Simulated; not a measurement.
# Phonon branches of HfC

HfC, cubic, space group F4̄3m (No. 216), with a = 4.996 Å. The phonons were computed with PBEsol by linear response on a 4 × 4 × 4 mesh of wavevectors, at the computed lattice constants. Acoustic and optical branches have colours of their own. The density of states beside it is slightly smoothed.

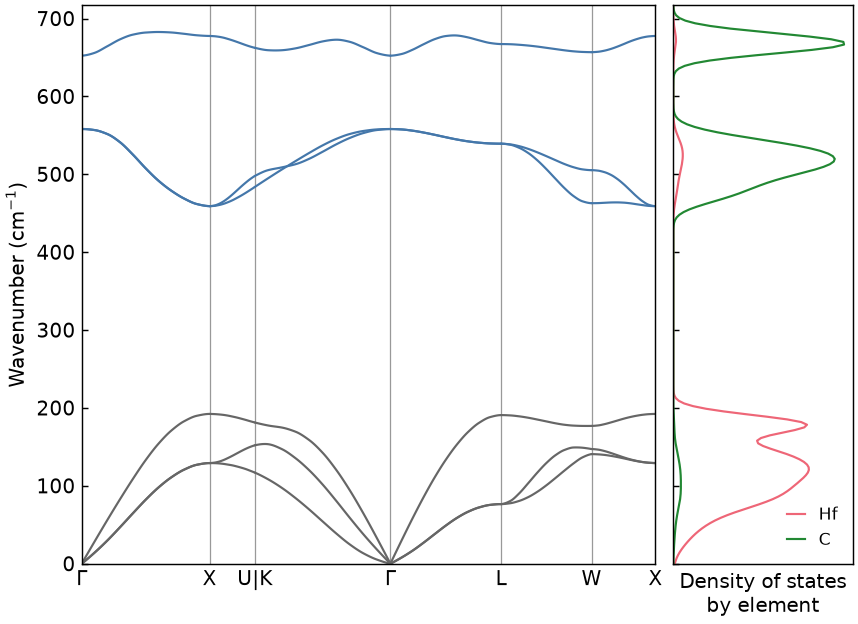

Six branches are drawn, three for each of the two atoms of the primitive cell. A gap from 192 to 459 cm⁻¹ parts the acoustic from the optical branches. Under the gap Hf carries about 95 % of the kinetic energy, over it C carries about 95 %. At 300 K the thermal energy kT corresponds to 209 cm⁻¹; the harmonic heat capacity then reaches 77 % of the classical 3R per mole of atoms.

The structure was drawn up for calculations; no measured crystal of this kind stands behind it.

Measured cost: 4.2 min on 4 threads of Arm Neoverse V2, shared host (DFPT phonons, PBEsol, HfC, 2 atoms, k-mesh 12×12×12, cutoff 420 eV, q-mesh 4×4×4).
